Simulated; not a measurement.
**Geometry relaxation, with input and output: C$_{2}$H$_{10}$AlN (part 2 of 2)**

C$_{2}$H$_{10}$AlN; RKS PBE0-D4/def2-TZVP. The geometry is a transition state displaced along its imaginary mode. The reaction was set up to form Al1–N6 and H2–H5 and to break Al1–H2 and H5–N6 (atoms counted from 1 in the order of the input); sticks are drawn by distance alone.

Geometry of the input (Å):
```
Al 0.1929  0.1554  -0.0314
H  0.3436  1.6723  0.7264
C  -0.1962  0.3712  -1.9368
C  1.4456  -1.1327  0.7431
H  -0.8362  1.1402  1.1525
N  -1.4413  0.3563  1.0842
H  0.7279  0.6890  -2.4342
H  -0.9373  1.1567  -2.1179
H  -0.5375  -0.5370  -2.4383
H  1.5081  -1.0370  1.8324
H  2.4450  -0.9116  0.3489
H  1.2291  -2.1775  0.5080
H  -2.3603  0.4823  0.6484
H  -1.5834  -0.2278  1.9144
```

Trajectory as extended XYZ, continued:
```
14
Properties=species:S:1:pos:R:3:forces:R:3 step=7 energy=-10319.40097
Al    0.4406    0.5072    0.0104   -0.1811   0.0081   0.1227
H     0.8210    1.9643    0.5906    0.0603  -0.0087  -0.0453
C    -0.1829    0.3802   -1.8641    0.0085  -0.0871  -0.0174
C     1.4053   -1.0648    0.7290   -0.0152  -0.0597  -0.0637
H    -1.4742    1.2000    1.6190   -0.0281  -0.3784  -0.2123
N    -1.3804    0.3555    1.0480    0.0290   0.2023   0.1613
H     0.6471    0.5470   -2.5610   -0.0324  -0.0085   0.0008
H    -0.9671    1.0953   -2.1431    0.0582  -0.0170   0.0612
H    -0.5653   -0.6287   -2.0772    0.0227   0.0945  -0.0137
H     1.4777   -1.1080    1.8230   -0.0220   0.0543  -0.0623
H     2.4342   -1.0920    0.3515   -0.0139  -0.0206   0.0179
H     0.9303   -1.9978    0.3924    0.0593   0.0570   0.0452
H    -2.1766    0.2971    0.4215    0.0191   0.0676   0.0100
H    -1.4097   -0.4553    1.6597    0.0355   0.0962  -0.0043
14
Properties=species:S:1:pos:R:3:forces:R:3 step=10 energy=-10319.41416
Al    0.4337    0.4966    0.0087    0.0022  -0.0077  -0.0062
H     0.8681    1.9522    0.5480   -0.0005   0.0028   0.0014
C    -0.1959    0.3886   -1.8632    0.0038   0.0023   0.0047
C     1.4073   -1.0591    0.7462   -0.0012   0.0057  -0.0022
H    -1.5060    1.1370    1.6361    0.0016   0.0007   0.0013
N    -1.3749    0.3335    1.0313   -0.0017   0.0017   0.0016
H     0.6372    0.5088   -2.5645   -0.0010  -0.0018  -0.0007
H    -0.9208    1.1716   -2.1147    0.0018  -0.0005   0.0000
H    -0.6583   -0.5775   -2.0983   -0.0026   0.0015   0.0013
H     1.5113   -1.0198    1.8367    0.0006   0.0008  -0.0013
H     2.4252   -1.1118    0.3446   -0.0005  -0.0012   0.0003
H     0.9284   -2.0129    0.4942   -0.0002   0.0006   0.0029
H    -2.1577    0.2937    0.3872   -0.0008  -0.0007  -0.0007
H    -1.3976   -0.5011    1.6075   -0.0014  -0.0044  -0.0024
14
Properties=species:S:1:pos:R:3:forces:R:3 step=12 energy=-10319.41474
Al    0.4333    0.4984    0.0064    0.0119  -0.0088  -0.0124
H     0.8633    1.9573    0.5417   -0.0068  -0.0033  -0.0002
C    -0.1984    0.3866   -1.8649   -0.0032   0.0033  -0.0016
C     1.4126   -1.0495    0.7540   -0.0036   0.0052   0.0060
H    -1.4831    1.0927    1.6800    0.0004  -0.0333  -0.0234
N    -1.3751    0.3249    1.0249   -0.0332  -0.0114   0.0272
H     0.6360    0.4746   -2.5698   -0.0087  -0.0022   0.0075
H    -0.9003    1.1893   -2.1214    0.0097  -0.0099   0.0004
H    -0.6918   -0.5668   -2.0904    0.0070   0.0073   0.0035
H     1.5304   -0.9889    1.8425    0.0015  -0.0021  -0.0100
H     2.4251   -1.1140    0.3404   -0.0052   0.0005   0.0019
H     0.9273   -2.0068    0.5279    0.0025   0.0062  -0.0016
H    -2.1599    0.3468    0.3808    0.0312   0.0032   0.0330
H    -1.4194   -0.5448    1.5477   -0.0035   0.0453  -0.0303
14
Properties=species:S:1:pos:R:3:forces:R:3 step=14 energy=-10319.41564
Al    0.4302    0.5013    0.0062   -0.0053   0.0109   0.0061
H     0.8476    1.9639    0.5408    0.0033   0.0003  -0.0019
C    -0.1953    0.3779   -1.8648    0.0024  -0.0052  -0.0002
C     1.4140   -1.0426    0.7521    0.0055  -0.0006  -0.0029
H    -1.4598    1.0653    1.7192    0.0042   0.0025   0.0068
N    -1.3776    0.3274    1.0284   -0.0032  -0.0008  -0.0075
H     0.6428    0.4556   -2.5658    0.0058  -0.0001  -0.0027
H    -0.8932    1.1786   -2.1344   -0.0080   0.0068  -0.0010
H    -0.6886   -0.5769   -2.0818   -0.0050  -0.0059  -0.0037
H     1.5326   -0.9892    1.8401   -0.0007   0.0013   0.0100
H     2.4262   -1.1017    0.3373    0.0030   0.0004  -0.0014
H     0.9317   -1.9995    0.5192   -0.0020  -0.0052   0.0003
H    -2.1655    0.4027    0.3939    0.0014   0.0056  -0.0010
H    -1.4450   -0.5631    1.5094   -0.0014  -0.0100  -0.0010
14
Properties=species:S:1:pos:R:3:forces:R:3 step=16 energy=-10319.41792
Al    0.4274    0.5037    0.0028   -0.0098   0.0058   0.0062
H     0.8369    1.9718    0.5283    0.0010   0.0003  -0.0037
C    -0.1980    0.3643   -1.8677    0.0043  -0.0085  -0.0040
C     1.4193   -1.0304    0.7592    0.0015  -0.0023  -0.0026
H    -1.4096    0.9917    1.7949   -0.0009  -0.0646  -0.0597
N    -1.3784    0.3277    1.0262   -0.0502  -0.0053   0.0350
H     0.6417    0.4328   -2.5683   -0.0038   0.0004   0.0028
H    -0.8934    1.1647   -2.1454   -0.0012   0.0000   0.0005
H    -0.6940   -0.5912   -2.0767   -0.0004   0.0029  -0.0013
H     1.5364   -0.9712    1.8473   -0.0012   0.0015   0.0027
H     2.4322   -1.0861    0.3453   -0.0006   0.0015   0.0012
H     0.9425   -1.9914    0.5307    0.0015   0.0002   0.0022
H    -2.1661    0.5193    0.4132    0.0606  -0.0086   0.0558
H    -1.4966   -0.6060    1.4099   -0.0009   0.0767  -0.0353
14
Properties=species:S:1:pos:R:3:forces:R:3 step=18 energy=-10319.42203
Al    0.4235    0.5050   -0.0033    0.0077  -0.0122  -0.0092
H     0.8325    1.9804    0.5016   -0.0144   0.0001   0.0041
C    -0.2037    0.3447   -1.8717   -0.0071   0.0028   0.0016
C     1.4245   -1.0144    0.7715   -0.0032   0.0020   0.0074
H    -1.3425    0.8662    1.8849   -0.0222  -0.0978  -0.1288
N    -1.3769    0.3275    1.0218   -0.0949  -0.0006   0.0615
H     0.6341    0.4148   -2.5742    0.0010  -0.0013   0.0019
H    -0.9038    1.1405   -2.1522    0.0011  -0.0047  -0.0027
H    -0.6959   -0.6136   -2.0754    0.0006   0.0001   0.0009
H     1.5324   -0.9435    1.8600    0.0010  -0.0020  -0.0026
H     2.4411   -1.0628    0.3661    0.0006   0.0020  -0.0003
H     0.9598   -1.9827    0.5492    0.0008   0.0013   0.0011
H    -2.1500    0.6800    0.4608    0.1129  -0.0498   0.1060
H    -1.5750   -0.6424    1.2607    0.0162   0.1601  -0.0407
14
Properties=species:S:1:pos:R:3:forces:R:3 step=20 energy=-10319.42528
Al    0.4157    0.5046   -0.0051    0.0342   0.0032  -0.0184
H     0.8107    1.9862    0.4928   -0.0103   0.0026   0.0040
C    -0.2024    0.3280   -1.8750   -0.0210   0.0069   0.0095
C     1.4312   -1.0027    0.7747   -0.0163  -0.0003   0.0129
H    -1.3018    0.7667    1.9407   -0.0280  -0.0929  -0.1630
N    -1.3799    0.3316    1.0228   -0.1293  -0.0076   0.0590
H     0.6380    0.3927   -2.5748    0.0058  -0.0011   0.0079
H    -0.9025    1.1199   -2.1658   -0.0023  -0.0043  -0.0049
H    -0.6925   -0.6327   -2.0718   -0.0029  -0.0046  -0.0035
H     1.5391   -0.9278    1.8627    0.0023  -0.0036   0.0034
H     2.4480   -1.0452    0.3688   -0.0052   0.0090  -0.0040
H     0.9733   -1.9748    0.5560    0.0020  -0.0034   0.0028
H    -2.1333    0.7971    0.5182    0.1426  -0.0895   0.1159
H    -1.6436   -0.6437    1.1556    0.0284   0.1858  -0.0215
14
Properties=species:S:1:pos:R:3:forces:R:3 step=22 energy=-10319.42981
Al    0.4175    0.5072   -0.0100    0.0020   0.0112   0.0048
H     0.8003    1.9950    0.4817   -0.0026  -0.0082  -0.0036
C    -0.2077    0.3153   -1.8759   -0.0004  -0.0007   0.0013
C     1.4340   -0.9915    0.7841   -0.0008   0.0017  -0.0005
H    -1.2691    0.6551    1.9721    0.0013  -0.0033   0.0034
N    -1.3759    0.3322    1.0163    0.0065  -0.0051  -0.0032
H     0.6315    0.3808   -2.5773    0.0006  -0.0009   0.0001
H    -0.9140    1.0997   -2.1711   -0.0008  -0.0017  -0.0010
H    -0.6908   -0.6505   -2.0652   -0.0003  -0.0010  -0.0011
H     1.5426   -0.9081    1.8715    0.0000   0.0008   0.0002
H     2.4505   -1.0330    0.3777    0.0004   0.0005  -0.0001
H     0.9797   -1.9670    0.5731    0.0012  -0.0010   0.0015
H    -2.0983    0.8937    0.5778   -0.0007   0.0073   0.0036
H    -1.7000   -0.6289    1.0447   -0.0062   0.0003  -0.0054
14
Properties=species:S:1:pos:R:3:forces:R:3 step=24 energy=-10319.42990
Al    0.4174    0.5072   -0.0101    0.0017   0.0101   0.0044
H     0.7999    1.9951    0.4813   -0.0025  -0.0075  -0.0034
C    -0.2077    0.3148   -1.8760   -0.0004  -0.0006   0.0013
C     1.4341   -0.9911    0.7844   -0.0007   0.0017  -0.0005
H    -1.2680    0.6510    1.9733    0.0012  -0.0035   0.0028
N    -1.3759    0.3323    1.0162    0.0056  -0.0048  -0.0028
H     0.6315    0.3804   -2.5773    0.0005  -0.0009   0.0001
H    -0.9143    1.0989   -2.1713   -0.0008  -0.0016  -0.0010
H    -0.6906   -0.6512   -2.0651   -0.0002  -0.0009  -0.0010
H     1.5429   -0.9074    1.8717    0.0001   0.0008   0.0002
H     2.4507   -1.0325    0.3778    0.0004   0.0005  -0.0001
H     0.9801   -1.9668    0.5738    0.0011  -0.0008   0.0014
H    -2.0972    0.8973    0.5803   -0.0002   0.0068   0.0038
H    -1.7025   -0.6282    1.0409   -0.0058   0.0008  -0.0053
14
Properties=species:S:1:pos:R:3:forces:R:3 step=27 energy=-10319.43188
Al    0.4143    0.5080   -0.0131   -0.0018   0.0000   0.0012
H     0.7881    2.0000    0.4702    0.0012   0.0005  -0.0008
C    -0.2094    0.2999   -1.8778    0.0006  -0.0003  -0.0002
C     1.4391   -0.9796    0.7911    0.0007   0.0006  -0.0005
H    -1.2418    0.5303    1.9990    0.0002  -0.0026   0.0005
N    -1.3775    0.3342    1.0127   -0.0002  -0.0010  -0.0004
H     0.6294    0.3710   -2.5790   -0.0001  -0.0001  -0.0003
H    -0.9249    1.0739   -2.1781   -0.0002  -0.0006  -0.0001
H    -0.6811   -0.6726   -2.0620    0.0004  -0.0004   0.0002
H     1.5539   -0.8837    1.8768    0.0002   0.0007   0.0000
H     2.4535   -1.0210    0.3793    0.0001  -0.0001   0.0000
H     0.9882   -1.9595    0.5939    0.0001   0.0004   0.0005
H    -2.0593    0.9960    0.6566    0.0008   0.0021   0.0019
H    -1.7724   -0.5970    0.9302   -0.0019   0.0009  -0.0021
14
Properties=species:S:1:pos:R:3:forces:R:3 step=29 energy=-10319.43213
Al    0.4143    0.5085   -0.0143   -0.0102  -0.0001   0.0056
H     0.7839    2.0023    0.4668    0.0045  -0.0004  -0.0025
C    -0.2100    0.2949   -1.8782    0.0033   0.0000  -0.0021
C     1.4405   -0.9759    0.7939    0.0037   0.0011  -0.0016
H    -1.2343    0.4867    2.0048   -0.0086  -0.0074  -0.0378
N    -1.3775    0.3350    1.0109   -0.0316  -0.0038   0.0174
H     0.6279    0.3712   -2.5800   -0.0011  -0.0003  -0.0018
H    -0.9313    1.0633   -2.1790    0.0011  -0.0009   0.0011
H    -0.6748   -0.6813   -2.0612    0.0012   0.0009   0.0010
H     1.5594   -0.8743    1.8787   -0.0003   0.0009  -0.0014
H     2.4534   -1.0197    0.3785    0.0006  -0.0017   0.0009
H     0.9886   -1.9566    0.6036    0.0000   0.0017  -0.0002
H    -2.0440    1.0284    0.6845    0.0244  -0.0272   0.0158
H    -1.7959   -0.5827    0.8909    0.0127   0.0372   0.0056
14
Properties=species:S:1:pos:R:3:forces:R:3 step=31 energy=-10319.43227
Al    0.4125    0.5086   -0.0144    0.0022   0.0008   0.0001
H     0.7845    2.0030    0.4633   -0.0015  -0.0009  -0.0001
C    -0.2097    0.2917   -1.8786   -0.0008  -0.0006   0.0000
C     1.4414   -0.9732    0.7951   -0.0005  -0.0003   0.0005
H    -1.2322    0.4588    2.0074   -0.0036  -0.0022  -0.0134
N    -1.3793    0.3354    1.0107   -0.0098  -0.0001   0.0057
H     0.6282    0.3715   -2.5800    0.0000   0.0002  -0.0003
H    -0.9344    1.0566   -2.1801    0.0002  -0.0002   0.0000
H    -0.6698   -0.6867   -2.0611    0.0003   0.0004   0.0001
H     1.5644   -0.8676    1.8791    0.0000   0.0002  -0.0005
H     2.4528   -1.0186    0.3762    0.0001  -0.0003   0.0000
H     0.9887   -1.9545    0.6101    0.0002   0.0000   0.0001
H    -2.0354    1.0467    0.7043    0.0084  -0.0104   0.0056
H    -1.8118   -0.5718    0.8679    0.0049   0.0133   0.0023
14
Properties=species:S:1:pos:R:3:forces:R:3 step=33 energy=-10319.43229
Al    0.4127    0.5088   -0.0147   -0.0005  -0.0002   0.0003
H     0.7834    2.0036    0.4625    0.0001   0.0001  -0.0002
C    -0.2096    0.2905   -1.8787    0.0005  -0.0002  -0.0003
C     1.4417   -0.9724    0.7959    0.0006   0.0004   0.0000
H    -1.2312    0.4474    2.0077   -0.0001   0.0000   0.0002
N    -1.3793    0.3357    1.0101    0.0000  -0.0003   0.0000
H     0.6277    0.3733   -2.5805   -0.0002   0.0000  -0.0003
H    -0.9369    1.0531   -2.1797    0.0000   0.0001   0.0001
H    -0.6666   -0.6893   -2.0613    0.0001   0.0001   0.0002
H     1.5668   -0.8644    1.8794    0.0000   0.0001  -0.0001
H     2.4522   -1.0198    0.3751    0.0000  -0.0003   0.0001
H     0.9877   -1.9537    0.6140   -0.0002   0.0001  -0.0001
H    -2.0310    1.0540    0.7119   -0.0001   0.0002   0.0000
H    -1.8175   -0.5669    0.8580   -0.0002   0.0000   0.0000
```

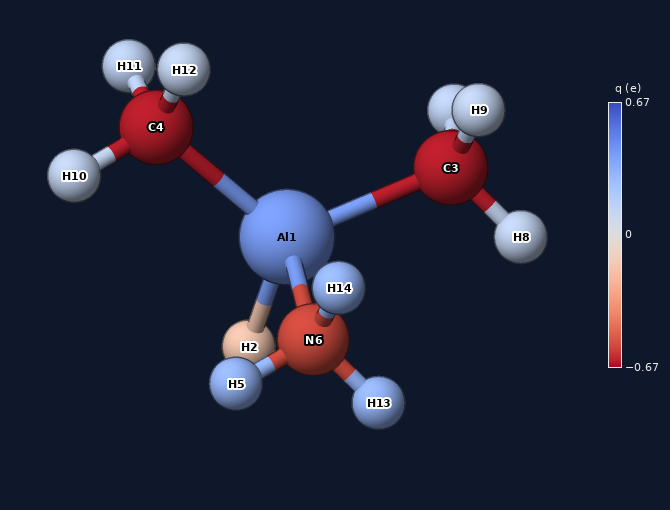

**Figure 1.** Mulliken charges, as the colour of each atom (ball-and-stick view, seen at a tilt; atoms are numbered from 1 in the order of the input). By element: Al +0.40, H −0.16 to +0.29, C −0.64 and N −0.55 e.

Results in brief:

```tsv
quantity	value
outcome	converged
total energy	−10319.4323 eV
mean-field energy	−10319.2334 eV
dispersion energy	−0.1989 eV
SCF solution under orbital rotations	stable
largest force (length of the vector) at the end	0.001 eV/Å
dipole moment	5.08 D
hardware	4 threads of Arm Neoverse V1, 23 GiB of memory available, shared host
wall time	88 s (CPU time 5.5 min)
peak memory	0.47 GiB
```
